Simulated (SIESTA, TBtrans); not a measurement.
# Transport through 7 layers of MgO(001) between ordered FeCo, Co at both faces (100) leads (relaxed at zero bias, lead layers held)

A study of how the conductance of 7 layers of MgO(001) between ordered FeCo, Co at both faces (100) leads (relaxed at zero bias, lead layers held) changes with the level of theory. The current runs along the third cell vector; the first and last atoms are layers of the leads.

Method: PBE, numerical atomic orbitals (DZP), PseudoDojo norm-conserving files converted to PSML; other levels are named step by step, in the first sound run; inputs show where later runs differ, in SIESTA 5.4.2 and TBtrans 5.4.2.

### Step 1. The starting structure

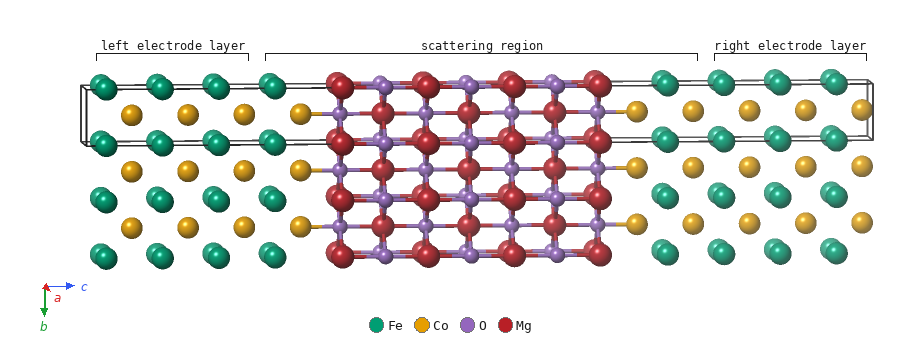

The starting structure, seen from the side, with the c axis across the page (iron teal, cobalt orange, oxygen purple, magnesium red). 1×3×1 cells are drawn. Some periodic images of atoms are drawn too.

The cell holds 31 atoms: 8 Fe, 9 Co, 7 O and 7 Mg. Cell: a = 2.857 Å, b = 2.857 Å, c = 39.936 Å, α = 90.0°, β = 90.0°, γ = 90.0°. Regions: left electrode layer, 6 atoms (3 Fe and 3 Co); scattering region, 19 atoms (2 Fe, 3 Co, 7 O and 7 Mg); right electrode layer, 6 atoms (3 Fe and 3 Co). The structure's axis is c.

### Step 2. Relaxation with the leads held

Contact distances set the coupling to the leads, so they are relaxed before any transport step; the lead layers are held so that they stay copies of the electrode cell.

RELAX.fdf reads:

```
SystemLabel RELAX
NumberOfAtoms 31
NumberOfSpecies 4
%block ChemicalSpeciesLabel
  1 26 Fe
  2 27 Co
  3 8 O
  4 12 Mg
%endblock ChemicalSpeciesLabel
LatticeConstant 1.0 Ang
%block LatticeVectors
  2.857000 0.000000 0.000000
  0.000000 2.857000 0.000000
  0.000000 0.000000 39.936000
%endblock LatticeVectors
AtomicCoordinatesFormat Ang
%block AtomicCoordinatesAndAtomicSpecies
  0.000000 0.000000 0.714250 1
  1.428500 1.428500 2.142750 2
  0.000000 0.000000 3.571250 1
  1.428500 1.428500 4.999750 2
  0.000000 0.000000 6.428250 1
  1.428500 1.428500 7.856750 2
  0.000000 0.000000 9.285250 1
  1.428500 1.428500 10.713750 2
  1.428500 1.428500 12.713750 3
  0.000000 0.000000 12.713750 4
  0.000000 0.000000 14.893750 3
  1.428500 1.428500 14.893750 4
  1.428500 1.428500 17.073750 3
  0.000000 0.000000 17.073750 4
  0.000000 0.000000 19.253750 3
  1.428500 1.428500 19.253750 4
  1.428500 1.428500 21.433750 3
  0.000000 0.000000 21.433750 4
  0.000000 0.000000 23.613750 3
  1.428500 1.428500 23.613750 4
  1.428500 1.428500 25.793750 3
  0.000000 0.000000 25.793750 4
  1.428500 1.428500 27.793750 2
  0.000000 0.000000 29.222250 1
  1.428500 1.428500 30.650750 2
  0.000000 0.000000 32.079250 1
  1.428500 1.428500 33.507750 2
  0.000000 0.000000 34.936250 1
  1.428500 1.428500 36.364750 2
  0.000000 0.000000 37.793250 1
  1.428500 1.428500 39.221750 2
%endblock AtomicCoordinatesAndAtomicSpecies
%block DM.InitSpin
  1 2.60
  2 1.80
  3 2.60
  4 1.80
  5 2.60
  6 1.80
  7 2.60
  8 1.80
  23 1.80
  24 2.60
  25 1.80
  26 2.60
  27 1.80
  28 2.60
  29 1.80
  30 2.60
  31 1.80
%endblock DM.InitSpin
XC.Functional GGA
XC.Authors PBE
PAO.BasisSize DZP
PAO.EnergyShift 0.01 Ry
PAO.SplitNorm 0.15
Mesh.Cutoff 200 Ry
ElectronicTemperature 1200 K
Spin polarized
MaxSCFIterations 100
SCF.MustConverge false
SCF.DM.Tolerance 0.001
SCF.H.Tolerance 0.01 eV
SCF.Mixer.Method Pulay
SCF.Mixer.Weight 0.1
SCF.Mixer.History 8
WriteMullikenPop 1
%block kgrid.MonkhorstPack
  4 0 0 0.0
  0 4 0 0.0
  0 0 1 0.0
%endblock kgrid.MonkhorstPack
Diag.ParallelOverK true
MD.TypeOfRun Broyden
MD.Steps 14
MD.MaxForceTol 0.1 eV/Ang
MD.MaxDispl 0.15 Ang
Geometry.Must.Converge false
WriteForces true
WriteMDXmol true
%block Geometry.Constraints
  atom [1 -- 6]
  atom [26 -- 31]
%endblock Geometry.Constraints
```

The run is started by

```
$ OMP_NUM_THREADS=1 mpirun -n 4 siesta RELAX.fdf > relax.out
```

What it wrote:

```text
[set-up: chosen lines alone; mixer, timer, moment and ruler lines and repeats of a warning are left out throughout]
                           *  WELCOME TO SIESTA  *
reinit: Reading from file RELAX.fdf
reinit: System Label: RELAX
Semicore shell(s) with  8 electrons included in the valence for Fe
Semicore shell(s) with  8 electrons included in the valence for Co
Semicore shell(s) with  8 electrons included in the valence for Mg
%block PAO.Basis                 # Define Basis set
# WARNING: This information might be incomplete!
Fe                    5                    # Species label, number of l-shells
 n=3   0   1                         # n, l, Nzeta
   2.379
   1.000
 n=4   0   2                         # n, l, Nzeta
   6.575      4.796
   1.000      1.000
 n=3   1   1                         # n, l, Nzeta
   2.635
   1.000
 n=4   1   1                         # n, l, Nzeta
   6.575
   1.000
 n=3   2   2                         # n, l, Nzeta
   4.098      2.575
   1.000      1.000
Co                    5                    # Species label, number of l-shells
 n=3   0   1                         # n, l, Nzeta
   2.290
   1.000
 n=4   0   2                         # n, l, Nzeta
   6.393      4.640
   1.000      1.000
 n=3   1   1                         # n, l, Nzeta
   2.537
   1.000
 n=4   1   1                         # n, l, Nzeta
   6.393
   1.000
 n=3   2   2                         # n, l, Nzeta
   3.921      2.439
   1.000      1.000
O                     2                    # Species label, number of l-shells
 n=2   0   2                         # n, l, Nzeta
   3.532      2.299
   1.000      1.000
 n=2   1   2 P   1                   # n, l, Nzeta, Polarization, NzetaPol
   4.300      2.782
   1.000      1.000
Mg                    4                    # Species label, number of l-shells
 n=2   0   1                         # n, l, Nzeta
   2.332
   1.000
 n=3   0   2                         # n, l, Nzeta
   7.124      5.248
   1.000      1.000
 n=2   1   1                         # n, l, Nzeta
   2.593
   1.000
 n=3   1   1                         # n, l, Nzeta
   7.124
   1.000
%endblock PAO.Basis
siesta: System type = bulk
initatomlists: Number of atoms, orbitals, and projectors:     31   477   453
redata: Spin configuration                          = collinear
redata: Mesh Cutoff                                 =   200.0000 Ry
redata: Max. number of SCF Iter                     =      100
Total number of electrons:   393.000000
siesta: k-grid: Number of k-points = 11
  [ 1 -- 6 ]
  [ 26 -- 31 ]
                        Begin Broyden opt. move =      0
Attempting to read DM from file... Failed...
InitMesh: MESH = 30 x 30 x 360 = 324000
InitMesh: Mesh cutoff (required, used) =   200.000   224.584 Ry
[...]
iscf     Eharris(eV)        E_KS(eV)     FreeEng(eV)     dDmax    Ef(eV) dHmax(eV)
   scf:    1   -78822.742081   -79111.389618   -79111.910231  0.704360 -1.776077 73.491578
   scf:    2    -9913.594875   -56621.278053   -56621.671068  1.082237 -4.436047**********
   scf:    3   -60123.459609   -77082.945291   -77083.819753  1.027934 -2.925557488.747086
   scf:    4   -79166.086940   -78840.319155   -78840.978737  0.624597 -2.850636142.747039
   scf:    5   -79291.805343   -79174.192162   -79174.613490  0.251800 -3.425832 42.639925
   scf:    6   -79102.708637   -79161.063790   -79161.497456  0.047764 -3.511352 72.889791
   scf:    7   -79217.326901   -79209.535977   -79209.951915  0.119340 -3.789489 12.926447
   scf:    8   -79191.175923   -79209.488011   -79209.956429  0.095996 -3.963586 26.810907
   scf:    9   -79191.335773   -79203.548383   -79204.059046  0.068635 -3.978975 35.061506
   scf:   10   -79197.333104   -79202.549352   -79203.083630  0.044764 -3.998076 35.130122
   scf:   11   -79216.434682   -79220.132299   -79220.546959  0.108924 -3.787199  7.479414
   scf:   12   -79221.139955   -79220.872377   -79221.286565  0.020434 -3.782980  6.426722
[... 169 or more further cycles, with the geometry moves between them ...]
   scf:   14   -79221.987927   -79221.982482   -79222.320779  0.001936 -4.210265  0.520918
   scf:   15   -79221.986829   -79221.985493   -79222.323170  0.000801 -4.204193  0.318055
   scf:   16   -79221.984892   -79221.985750   -79222.323362  0.000625 -4.201399  0.206113
   scf:   17   -79221.987444   -79221.986969   -79222.324138  0.000508 -4.198957  0.069830
   scf:   18   -79221.987078   -79221.987086   -79222.324169  0.000278 -4.198458  0.058750
   scf:   19   -79221.987197   -79221.987209   -79222.324155  0.000355 -4.197784  0.066546
   scf:   20   -79221.987146   -79221.987201   -79222.324210  0.000207 -4.198218  0.027378
   scf:   21   -79221.987164   -79221.987184   -79222.324217  0.000036 -4.198393  0.014657
   scf:   22   -79221.987181   -79221.987184   -79222.324221  0.000051 -4.198495  0.012284
   scf:   23   -79221.987199   -79221.987192   -79222.324226  0.000041 -4.198384  0.010188
   scf:   24   -79221.987243   -79221.987219   -79222.324229  0.000069 -4.198262  0.011822
   scf:   25   -79221.987291   -79221.987256   -79222.324234  0.000065 -4.198110  0.009573
SCF Convergence by DM+H criterion
max |DM_out - DM_in|         :     0.0000650143
max |H_out - H_in|      (eV) :     0.0095733016
SCF cycle converged after 25 iterations
[...]
siesta: E_KS(eV) =           -79221.9873
[...]
Max    0.078109    constrained
[...]
outcoor: Relaxed atomic coordinates (Ang):
[...]
siesta: Final energy (eV):
siesta:  Band Struct. =  -14182.230189
siesta:       Kinetic =   37813.357250
siesta:       Hartree =   83597.729898
siesta:         Edftu =       0.000000
siesta:       Eso     =       0.000000
siesta:    Ext. field =       0.000000
siesta:         Exch. =  -12416.381316
siesta:         Corr. =    -658.514115
siesta:     Bulk bias =       0.000000
siesta:   Exch.-corr. =  -13074.895431
siesta:  Ion-electron = -207263.350496
siesta:       Ion-ion =   19705.171523
siesta:       Ekinion =       0.000000
siesta: D3 dispersion =       0.000000
siesta:         Total =  -79221.987256
siesta:         Fermi =      -4.198110
siesta: Atomic forces (eV/Ang):
siesta:      1    0.000000    0.000000    0.005377
siesta:      2   -0.000000   -0.000000   -0.031834
siesta:      3    0.000000    0.000000   -0.001143
siesta:      4   -0.000000   -0.000000    0.010324
siesta:      5    0.000000    0.000000    0.120935
siesta:      6    0.000000    0.000000   -0.387742
siesta:      7   -0.000001   -0.000000   -0.026890
siesta:      8   -0.000000   -0.000001   -0.008041
siesta:      9    0.000000   -0.000000   -0.057181
siesta:     10   -0.000000   -0.000000    0.001811
siesta:     11   -0.000001    0.000001   -0.036119
siesta:     12   -0.000000   -0.000000   -0.078109
siesta:     13    0.000000   -0.000001   -0.006302
siesta:     14    0.000000    0.000003   -0.024914
siesta:     15    0.000001   -0.000001    0.015684
siesta:     16    0.000000    0.000001   -0.015498
siesta:     17    0.000000   -0.000000    0.037717
siesta:     18    0.000001    0.000000    0.003605
siesta:     19   -0.000001    0.000001    0.039730
siesta:     20    0.000002   -0.000001    0.019485
siesta:     21   -0.000001   -0.000001    0.012769
siesta:     22    0.000001   -0.000000    0.016665
siesta:     23   -0.000001    0.000002    0.049969
siesta:     24   -0.000000    0.000000    0.043711
siesta:     25   -0.000000   -0.000001    0.031832
siesta:     26    0.000000    0.000001    0.053670
siesta:     27    0.000000    0.000000    0.101575
siesta:     28    0.000000   -0.000000   -0.016566
siesta:     29    0.000000   -0.000000    0.020426
siesta:     30    0.000000   -0.000000   -0.017751
siesta:     31    0.000000    0.000000    0.003768
siesta: ----------------------------------------
siesta:    Tot   -0.000001    0.000003   -0.119036
[...]
WARNING: BASIS_ENTHALPY and BASIS_HARRIS_ENTHALPY files are deprecated. They will be removed in future releases.
[...]
Mulliken Atomic Populations:
Atom #   charge [q] valence [e]      Sz [e]  Species
     1     0.007213   15.992787    2.976085  Fe
     2    -0.008337   17.008337    1.777587  Co
     3     0.007989   15.992011    2.973742  Fe
     4    -0.007829   17.007829    1.763210  Co
     5     0.005416   15.994584    2.950017  Fe
     6     0.032147   16.967853    1.705591  Co
     7    -0.110490   16.110490    2.837447  Fe
     8     0.110033   16.889967    1.675209  Co
     9    -0.916759    6.916759    0.022896  O
    10     0.886301    9.113699   -0.053827  Mg
    11    -1.004489    7.004489    0.001091  O
    12     1.005923    8.994077    0.003661  Mg
    13    -1.013164    7.013164    0.000044  O
    14     1.011182    8.988818    0.000026  Mg
    15    -1.018401    7.018401    0.000003  O
    16     1.015678    8.984322    0.000061  Mg
    17    -1.015098    7.015098    0.000055  O
    18     1.011786    8.988214    0.000036  Mg
    19    -1.004763    7.004763    0.001154  O
    20     1.005795    8.994205    0.003733  Mg
    21    -0.916461    6.916461    0.023318  O
    22     0.888808    9.111192   -0.052841  Mg
    23     0.109458   16.890542    1.689802  Co
    24    -0.101862   16.101862    2.850967  Fe
    25     0.030912   16.969088    1.707861  Co
    26    -0.009398   16.009398    2.931732  Fe
    27    -0.003317   17.003317    1.755059  Co
    28     0.009919   15.990081    2.971897  Fe
    29    -0.008627   17.008627    1.776372  Co
    30     0.007821   15.992179    2.974907  Fe
    31    -0.007387   17.007387    1.779605  Co
-------------------------------------------
 Total     0.000000               39.046498
[...]
Job completed
Job completed
```

Run time: 13 min. Hardware: 4 MPI ranks of Arm Neoverse V2, shared host; peak memory 1.2 GiB.

Relaxation path:

```csv
step,energy less that of the first step (eV)
1,0.0000
2,-0.2222
3,-0.3218
4,-0.3446
5,-0.3479
6,-0.3571
7,-0.3709
8,-0.3658
```

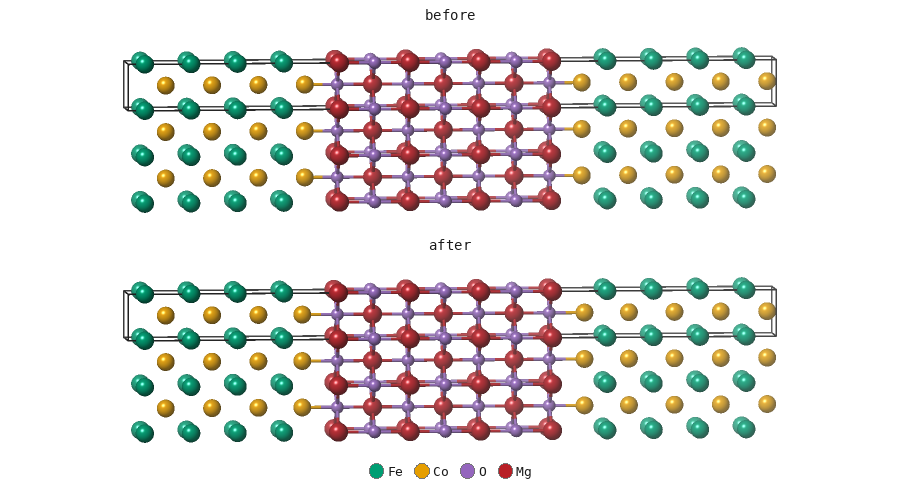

Before and after, at one scale.

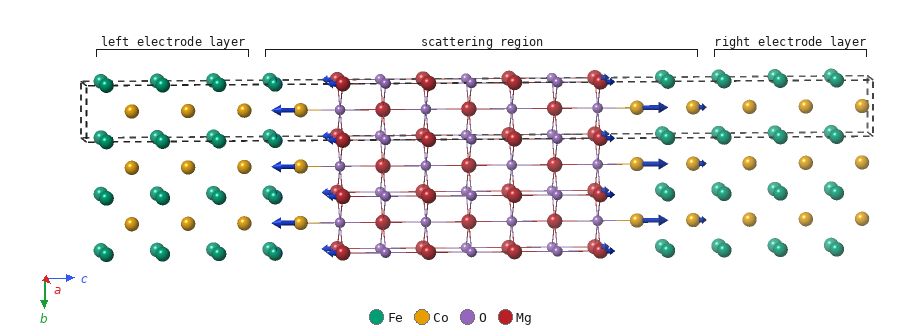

Displacements in the relaxation, exaggerated; the longest in the cell stands for 0.16 Å. 1×3×1 cells are drawn. Some periodic images of atoms are drawn too.

The atoms that moved most (Å):

```csv
atom,dx,dy,dz,length
Co23,0.000,0.000,0.165,0.165
Co8,0.000,0.000,-0.152,0.152
Mg10,0.000,0.000,-0.061,0.061
Mg22,0.000,0.000,0.055,0.055
Co25,0.000,0.000,0.049,0.049
Fe7,0.000,0.000,0.010,0.010
O9,0.000,0.000,0.009,0.009
Mg18,0.000,0.000,-0.009,0.009
```

Final coordinates:

```xyz
31
Lattice="2.8570 0.0000 0.0000 0.0000 2.8570 0.0000 0.0000 0.0000 39.9360" Properties=species:S:1:pos:R:3 pbc="T T T"
Fe    0.0000    0.0000    0.7143
Co    1.4285    1.4285    2.1428
Fe    0.0000    0.0000    3.5713
Co    1.4285    1.4285    4.9998
Fe    0.0000    0.0000    6.4283
Co    1.4285    1.4285    7.8568
Fe    0.0000    0.0000    9.2956
Co    1.4285    1.4285   10.5614
O     1.4285    1.4285   12.7229
Mg    0.0000    0.0000   12.6524
O     0.0000    0.0000   14.8885
Mg    1.4285    1.4285   14.8916
O     1.4285    1.4285   17.0781
Mg    0.0000    0.0000   17.0790
O     0.0000    0.0000   19.2550
Mg    1.4285    1.4285   19.2586
O     1.4285    1.4285   21.4289
Mg    0.0000    0.0000   21.4247
O     0.0000    0.0000   23.6193
Mg    1.4285    1.4285   23.6173
O     1.4285    1.4285   25.7881
Mg    0.0000    0.0000   25.8491
Co    1.4285    1.4285   27.9585
Fe    0.0000    0.0000   29.2208
Co    1.4285    1.4285   30.7001
Fe    0.0000    0.0000   32.0793
Co    1.4285    1.4285   33.5078
Fe    0.0000    0.0000   34.9363
Co    1.4285    1.4285   36.3648
Fe    0.0000    0.0000   37.7933
Co    1.4285    1.4285   39.2218
```

Numbers from this step:

* free energy: -79222.3242 eV
* Fermi energy: -4.198 eV
* orbitals: 477
* largest force component on a free atom: 0.07811 eV/Å
* geometry steps: 9

Mulliken moment by element, in μB:

```csv
element,atoms,mean,spread (r.m.s.),least,largest
Fe,8,2.93,0.05,2.84,2.98
Co,9,1.74,0.04,1.68,1.78
O,7,0.01,0.01,0.00,0.02
Mg,7,-0.01,0.02,-0.05,0.00
```

The atoms farthest from the mean of their element:

```csv
atom,"x, y, z (Å)",Mulliken moment (μB)
Fe7,"0.00, 0.00, 9.30",2.84
Fe24,"0.00, 0.00, 29.22",2.85
Co8,"1.43, 1.43, 10.56",1.68
Co23,"1.43, 1.43, 27.96",1.69
Fe1,"0.00, 0.00, 0.71",2.98
Co31,"1.43, 1.43, 39.22",1.78
Fe30,"0.00, 0.00, 37.79",2.98
Co2,"1.43, 1.43, 2.14",1.78
```

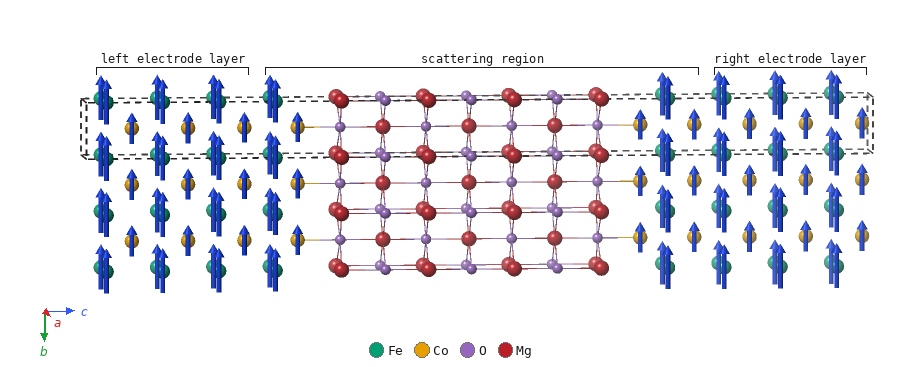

Mulliken moment as arrows, the longest 2.98 μB. Up and down stand for the sign. Arrows give size and sign along the axis of quantisation, drawn up and down the page. 1×3×1 cells are drawn. Some periodic images of atoms are drawn too.

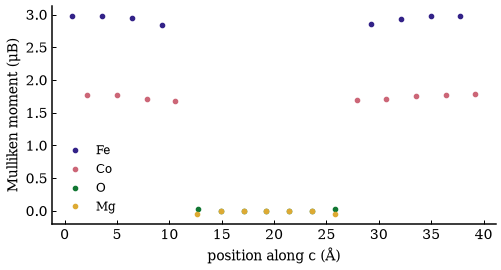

Mulliken moment along the cell.

The path lists 8 of the run's 9 geometries; the energy of the last one is missing from the table. From the first geometry to the last the energy changes by -0.374 eV.

[end of part 1 of 5]

[Logs are printed without paths, hosts, clocks, repeated set-up lines and the standing remarks that a program may print on its own settings, such as how far it seeks lower states.]

[Hosts, paths, dates, database ids (printed as entryN), source tags and the programs' standing remarks are cut or masked in the printed files.]

[The hand estimate by Mott's formula is printed only where it lies within 25 % of the full integral.]
